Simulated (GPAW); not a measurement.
## NbGe2As4 monolayer: dipole along the normal against field, fitted and tested on a withheld row

System: NbGe2As4 monolayer, 4 As, 2 Ge and 1 Nb in the cell. Cell as run: a = 3.761, b = 3.761, c = 28.246 Å, angles 90.0, 90.0, 120.0°, 7 atoms. From the study “Screening of a field by NbGe2As4 monolayer”.

Method: GPAW, PAW setups; layer in a repeated cell with vacuum, relaxation of atoms and in-plane cell; induced dipole against applied field (GPAW 26.7.0). Settings shared by all rows: cutoff 400 eV. One magnetic start was tried; another order may lie lower. The layer's cell and atoms come from the relaxation; spin-orbit coupling and temperature are left out.

The table, with one value held back:

```
field (V/Å)  dipole along the normal (e·Å)
       -0.2                        -0.1691
       -0.1                        -0.0846
      -0.05                              ?
          0                         0.0009
       0.05                         0.0423
        0.1                         0.0846
        0.2                         0.1691
        0.3                         0.2537
```

Q: What dipole along the normal should the row at field = -0.05 V/Å hold? Fit a suitable law to the other rows.

**Law.** In a weak field the induced dipole is proportional to the field, so the points should lie on a straight line whose intercept is the permanent dipole. In symbols, p = c0 + c1 F, with dipole along the normal in e·Å.

**Fit.** Least squares on 7 rows: the means are 0.05 for F and 0.0424143 for the value; the sums about the means are Sxx = 0.175 and Sxy = 0.14794. So c1 = Sxy/Sxx = 0.845371 and c0 = 0.0424143 − c1 × 0.05 = 1.4571e-4.

```
field (V/Å)  computed       fit  computed − fit
       -0.2   -0.1691  -0.16893        -0.00017
       -0.1   -0.0846  -0.08439        -0.00021
          0    0.0009   0.00015         0.00075
       0.05    0.0423   0.04241        -0.00011
        0.1    0.0846   0.08468        -0.00008
        0.2    0.1691   0.16922        -0.00012
        0.3    0.2537   0.25376        -0.00006
```

The slope, 0.845 e Å²/V, is the response of the cell; times 14.40 eV Å it is a polarisability volume α of 12.2 Å³. Over the cell's area of 12.25 Å², 4πα/A = 12.5 Å, which in a slab model is d (1 − 1/ε).

**Prediction.** At field = -0.05 V/Å the law predicts -0.04212 e·Å. The computed value is -0.0423 e·Å, 0.00018 below the prediction. The row lies between fitted rows, so this is an interpolation. The miss is smaller than the rms residual of the fit, 0.00031.

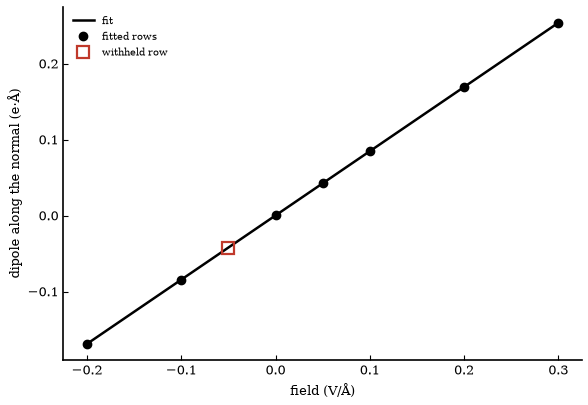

The rows, the fitted law and the withheld row.

Measured cost of this study's runs, whether or not they are used above (GPAW, whole script, PBE, spin-polarised, NbGe2As4, 7 atoms, k-mesh 9×9, cutoff 400 eV): 8 runs, 3.7 to 15 min each, on 1 thread of Arm Neoverse V1, shared host.

[Logs are printed without paths, hosts, clocks, repeated set-up lines and the standing remarks that a program may print on its own settings, such as how far it seeks lower states.]

[Hosts, paths, dates, database ids (printed as entryN), source tags and the programs' standing remarks are cut or masked in the printed files.]
